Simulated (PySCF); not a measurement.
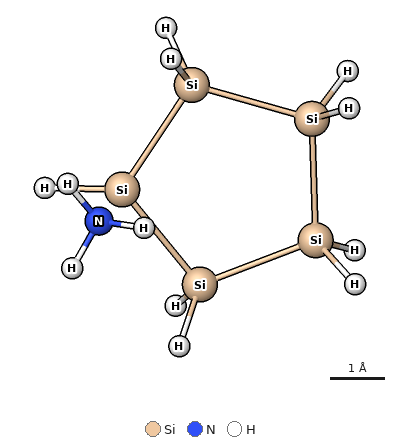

Fig. 1: The starting structure (ball-and-stick view, seen at a tilt). Sticks are drawn by distance; a stretched bond gets none, so the picture shows separate pieces.

Si₅NH₁₂ (charge +1): geometry relaxation

The run: geometry relaxation of Si₅NH₁₂, charge +1. Method and program: PBE0-D3(BJ)/def2-SVP geometry optimisation, gas phase (PySCF 2.14.0).

## Input
```
{"job": {"xc": "PBE0", "basis": "def2-SVP", "d3": "d3bj", "grid": 2, "kind": "geom", "shake": 0.01}, "charge": 1, "multiplicity": 1}
Si    -0.037185     1.861494    -0.743532
Si     2.060126     1.293385     0.100528
Si     2.156289    -1.045187     0.337848
Si     0.165236    -1.990936    -0.362575
Si    -1.267634    -0.157117    -0.899133
N     -2.416371    -0.034210     0.805020
H     -0.052797     2.501533    -2.072248
H     -0.838837     2.781369     0.108850
H      2.245186     1.975574     1.412015
H      3.101100     1.814488    -0.776699
H      3.266100    -1.635326    -0.408651
H      2.399799    -1.415272     1.754145
H     -0.612768    -2.761985     0.655071
H      0.190330    -2.851796    -1.530166
H     -2.492784    -0.300416    -1.690608
H     -3.065242     0.754578     0.761012
H     -2.960126    -0.876147     0.924672
H     -1.859196     0.091613     1.650367
```

The first line tells a small driver script what to run in PySCF; the rest is the geometry in Å.

Hardware: 1 CPU thread, shared host.

Launch command:
```bash
OMP_NUM_THREADS=1 python <driver script> task.json out
```

## Log
```
step   0  E = -1508.06192250  max force = 0.028716
step   1  E = -1508.07016778  max force = 0.009919
step   2  E = -1508.07133942  max force = 0.003397
step   3  E = -1508.07150895  max force = 0.002449
step   4  E = -1508.07168627  max force = 0.000794
step   5  E = -1508.07173520  max force = 0.000720
step   6  E = -1508.07183456  max force = 0.000834
step   7  E = -1508.07187539  max force = 0.000922
step   8  E = -1508.07192881  max force = 0.000571
step   9  E = -1508.07200807  max force = 0.000686
step  10  E = -1508.07219006  max force = 0.001573
step  11  E = -1508.07241060  max force = 0.002998
step  12  E = -1508.07281759  max force = 0.003328
step  13  E = -1508.07331646  max force = 0.003807
step  14  E = -1508.07364948  max force = 0.000835
step  15  E = -1508.07375430  max force = 0.000624
step  16  E = -1508.07381353  max force = 0.000411
step  17  E = -1508.07382338  max force = 0.000230
optimisation converged
```

## Trajectory as extended XYZ (Å, eV, eV/Å), 6 of the 18 frames kept, from step=0 to step=17
```
18
Properties=species:S:1:pos:R:3:forces:R:3 step=0 energy=-41036.45511
Si   -0.0372    1.8615   -0.7435   -0.4454   0.1355  -0.2251
Si    2.0601    1.2934    0.1005   -0.0902  -0.0277   0.4898
Si    2.1563   -1.0452    0.3378    0.2484   0.1589   0.4350
Si    0.1652   -1.9909   -0.3626   -0.8962   0.1695   0.1938
Si   -1.2676   -0.1571   -0.8991   -0.1547   0.0772   1.4766
N    -2.4164   -0.0342    0.8050    1.0105   0.4441  -0.7137
H    -0.0528    2.5015   -2.0722    0.1536   0.0134  -0.3913
H    -0.8388    2.7814    0.1089   -0.0818  -0.0202   0.2995
H     2.2452    1.9756    1.4120   -0.1252  -0.0720   0.1507
H     3.1011    1.8145   -0.7767    0.4240   0.1182  -0.5501
H     3.2661   -1.6353   -0.4087    0.3798  -0.1644  -0.4895
H     2.3998   -1.4153    1.7542   -0.1520   0.0359   0.2506
H    -0.6128   -2.7620    0.6551    0.0512   0.0842   0.2285
H     0.1903   -2.8518   -1.5302    0.2128  -0.3840  -0.7480
H    -2.4928   -0.3004   -1.6906   -0.1373  -0.0610  -0.6167
H    -3.0652    0.7546    0.7610   -0.0905   0.0847  -0.0649
H    -2.9601   -0.8761    0.9247   -0.4003  -0.5861   0.0921
H    -1.8592    0.0916    1.6504    0.0931  -0.0062   0.1828
18
Properties=species:S:1:pos:R:3:forces:R:3 step=3 energy=-41036.71598
Si   -0.0822    1.8839   -0.7812   -0.0252   0.0210  -0.0068
Si    2.0274    1.2989    0.1144    0.0187   0.0227  -0.0066
Si    2.1354   -1.0552    0.3585    0.0299  -0.0210  -0.0037
Si    0.1009   -1.9973   -0.3927   -0.0399  -0.0241  -0.0041
Si   -1.2971   -0.1405   -0.8135   -0.0125   0.0058   0.1259
N    -2.3317   -0.0279    0.8410   -0.0184  -0.0007  -0.0575
H    -0.0416    2.4437   -2.1624    0.0040  -0.0346  -0.0131
H    -0.8714    2.7907    0.1140    0.0165   0.0089   0.0078
H     2.1642    1.9592    1.4470   -0.0121  -0.0086   0.0044
H     3.0878    1.7796   -0.8184   -0.0043  -0.0027  -0.0002
H     3.2507   -1.6178   -0.4572   -0.0072   0.0025  -0.0038
H     2.3106   -1.4147    1.7974   -0.0185   0.0105   0.0044
H    -0.6166   -2.7738    0.6702    0.0231  -0.0096   0.0076
H     0.2071   -2.8154   -1.6347    0.0026   0.0350  -0.0153
H    -2.4423   -0.2892   -1.7543    0.0110  -0.0011  -0.0189
H    -2.9849    0.7645    0.8275    0.0066   0.0027  -0.0042
H    -2.8922   -0.8743    0.9964    0.0051  -0.0043  -0.0024
H    -1.7434    0.0914    1.6732    0.0204  -0.0023  -0.0136
18
Properties=species:S:1:pos:R:3:forces:R:3 step=7 energy=-41036.72595
Si   -0.0659    1.8743   -0.7862    0.0015  -0.0041   0.0055
Si    2.0423    1.2972    0.1165    0.0026   0.0074  -0.0041
Si    2.1463   -1.0571    0.3618    0.0057  -0.0057   0.0006
Si    0.1110   -1.9903   -0.3973    0.0058   0.0052  -0.0028
Si   -1.3064   -0.1337   -0.7371    0.0055  -0.0032  -0.0360
N    -2.3836   -0.0222    0.8754   -0.0071   0.0093   0.0474
H    -0.0240    2.2984   -2.2159    0.0067  -0.0034  -0.0009
H    -0.8146    2.8763    0.0369   -0.0068   0.0005  -0.0061
H     2.1583    1.9525    1.4538   -0.0005  -0.0076   0.0039
H     3.1103    1.7832   -0.8040   -0.0009   0.0067   0.0027
H     3.2682   -1.6260   -0.4394   -0.0007  -0.0066   0.0041
H     2.2961   -1.4103    1.8055   -0.0017   0.0092   0.0022
H    -0.5511   -2.8773    0.6108   -0.0112  -0.0034  -0.0083
H     0.2097   -2.6774   -1.7178    0.0060  -0.0003  -0.0007
H    -2.4153   -0.2822   -1.7216   -0.0151  -0.0012   0.0196
H    -3.0326    0.7735    0.8460    0.0033  -0.0040  -0.0064
H    -2.9520   -0.8664    1.0153    0.0051   0.0025  -0.0118
H    -1.8159    0.0931    1.7227    0.0018  -0.0010  -0.0087
18
Properties=species:S:1:pos:R:3:forces:R:3 step=10 energy=-41036.73451
Si   -0.0493    1.8438   -0.8871   -0.0407   0.0327  -0.0518
Si    2.0067    1.2904    0.1361    0.0031   0.0358   0.0463
Si    2.0965   -1.0637    0.3940    0.0231  -0.0306   0.0444
Si    0.1168   -1.9766   -0.5127   -0.0671  -0.0443  -0.0400
Si   -1.3303   -0.1245   -0.6923   -0.0585  -0.0026   0.0127
N    -2.3016   -0.0024    0.9932    0.0284  -0.0075  -0.0809
H     0.0520    2.0573   -2.3621    0.0349  -0.0297   0.0051
H    -0.7921    2.9809   -0.2614    0.0121  -0.0126   0.0358
H     1.9944    1.8900    1.5058   -0.0100   0.0088  -0.0049
H     3.1354    1.8497   -0.6608    0.0012  -0.0323  -0.0192
H     3.2847   -1.6931   -0.2497   -0.0022   0.0296  -0.0290
H     2.0966   -1.3550    1.8606   -0.0262  -0.0078  -0.0020
H    -0.5512   -3.0340    0.3072    0.0275   0.0164   0.0374
H     0.2646   -2.4511   -1.9216    0.0339   0.0384   0.0005
H    -2.5237   -0.2653   -1.5740    0.0043   0.0041  -0.0044
H    -2.9415    0.8007    0.9904    0.0054   0.0086   0.0223
H    -2.8779   -0.8390    1.1424    0.0032  -0.0059   0.0325
H    -1.6994    0.0977    1.8174    0.0277  -0.0011  -0.0047
18
Properties=species:S:1:pos:R:3:forces:R:3 step=14 energy=-41036.77422
Si   -0.0742    1.7791   -1.1069   -0.0125  -0.0135   0.0046
Si    1.8092    1.2840    0.2277   -0.0177  -0.0356   0.0221
Si    1.8727   -1.0755    0.4909   -0.0429   0.0409  -0.0014
Si    0.0711   -1.9520   -0.7566   -0.0171   0.0103  -0.0033
Si   -1.4071   -0.1212   -0.7223    0.0271  -0.0055   0.0061
N    -1.9470    0.0293    1.1413    0.0415  -0.0150  -0.0357
H     0.2238    1.7106   -2.5679    0.0009   0.0122  -0.0029
H    -0.7965    3.0320   -0.7368    0.0005   0.0026  -0.0172
H     1.5368    1.8630    1.5820    0.0097   0.0170  -0.0101
H     3.0522    1.8621   -0.3545    0.0074  -0.0062   0.0006
H     3.1660   -1.6996    0.0966    0.0107   0.0044   0.0127
H     1.5601   -1.3526    1.9303    0.0148  -0.0209  -0.0052
H    -0.5677   -3.1742   -0.1853    0.0080  -0.0034  -0.0063
H     0.4028   -2.1173   -2.2025   -0.0011  -0.0037  -0.0014
H    -2.7588   -0.2346   -1.3355   -0.0090   0.0073   0.0037
H    -2.5309    0.8575    1.3064   -0.0059   0.0052   0.0100
H    -2.4916   -0.7861    1.4459   -0.0077  -0.0010   0.0146
H    -1.1401    0.1010    1.7726   -0.0067   0.0046   0.0091
18
Properties=species:S:1:pos:R:3:forces:R:3 step=17 energy=-41036.77896
Si   -0.0838    1.7613   -1.1661   -0.0040  -0.0004   0.0048
Si    1.7417    1.2814    0.2522   -0.0026   0.0030   0.0019
Si    1.7927   -1.0772    0.5171   -0.0053   0.0029  -0.0080
Si    0.0554   -1.9428   -0.8240   -0.0038  -0.0041  -0.0042
Si   -1.4248   -0.1188   -0.7238    0.0118  -0.0026   0.0001
N    -1.8288    0.0336    1.1733    0.0025   0.0007   0.0084
H     0.2632    1.6278   -2.6113    0.0007   0.0022  -0.0008
H    -0.7944    3.0399   -0.8724   -0.0022  -0.0004  -0.0041
H     1.4050    1.8693    1.5890    0.0036   0.0039  -0.0016
H     3.0154    1.8540   -0.2656    0.0022  -0.0052  -0.0007
H     3.1120   -1.6938    0.2057    0.0033   0.0027   0.0070
H     1.4014   -1.3643    1.9365   -0.0003  -0.0041  -0.0006
H    -0.5686   -3.2024   -0.3245    0.0005  -0.0003  -0.0008
H     0.4339   -2.0321   -2.2647   -0.0003  -0.0009  -0.0002
H    -2.8155   -0.2192   -1.2452   -0.0015   0.0032   0.0029
H    -2.3897    0.8676    1.3845   -0.0013  -0.0011  -0.0024
H    -2.3579   -0.7752    1.5207   -0.0008   0.0004  -0.0030
H    -0.9766    0.0964    1.7441   -0.0025   0.0002   0.0014
```

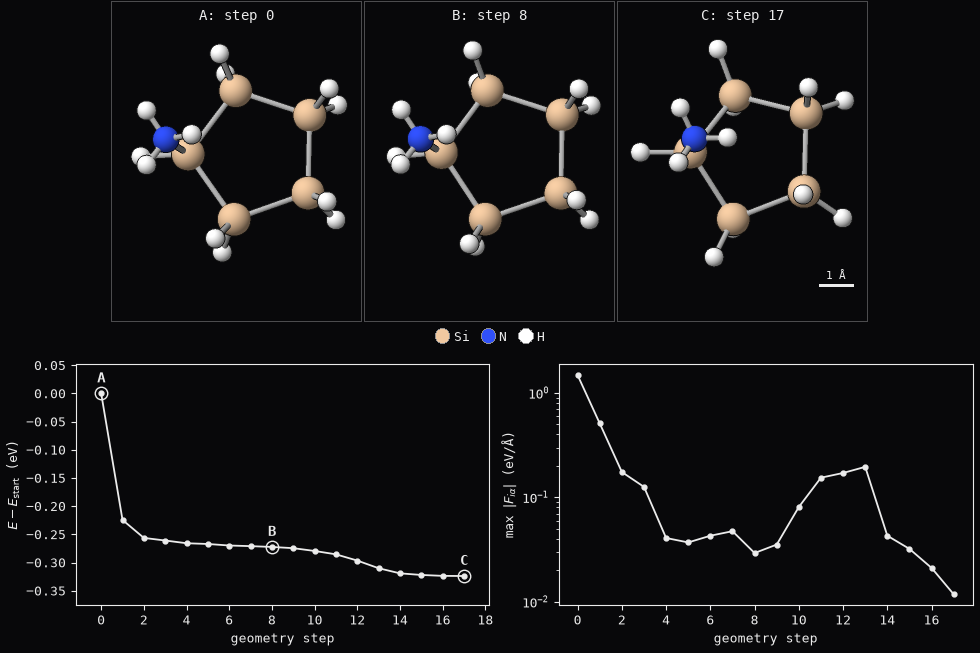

Fig. 2: Frames of the relaxation (ball-and-stick view, seen at a tilt) above the curves, on which the letters mark them (steps are counted from 0).

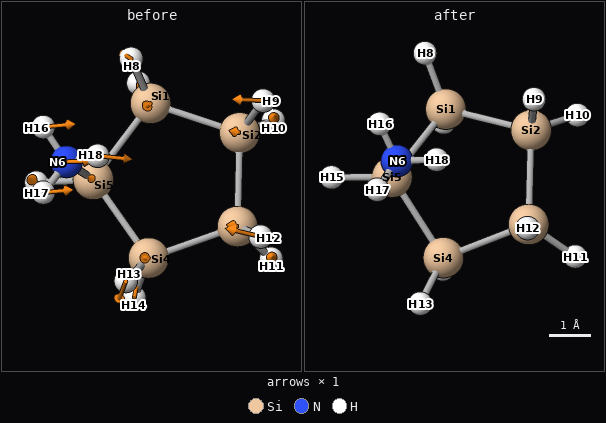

Fig. 3: Before (left) and after (right) the relaxation, at one scale (ball-and-stick view, seen at a tilt). The orange arrows give the displacements, at true length. H14 moves most after the best rigid fit: 1.12 Å. By element the largest moves are H 1.12 Å, N 0.71 Å, Si 0.46 Å. Among the contacts that change: Si5–N6 2.059 → 1.946 Å, Si3–Si4 2.313 → 2.359 Å, Si4–H14 1.451 → 1.492 Å, Si4–Si5 2.388 → 2.351 Å. Among the angles that change: N6–Si5–H15 89.2° → 98.8°, Si5–Si4–H13 103.7° → 112.2°, H7–Si1–H8 104.0° → 112.2°. The energy falls by 0.324 eV in 17 geometry steps. Largest force component: 1.5 eV/Å at the start, 0.012 eV/Å at the end. (Atoms are counted from 1 in the order of the input.)

## Key numbers

| quantity | value |
| --- | --- |
| outcome | converged |
| total energy | −1508.073823 hartree |
| point group | C1 |
| wall time | 6.3 min |
| peak memory | 0.84 GiB |

Hardware: one thread of Arm Neoverse V1. The machine was shared with other jobs.
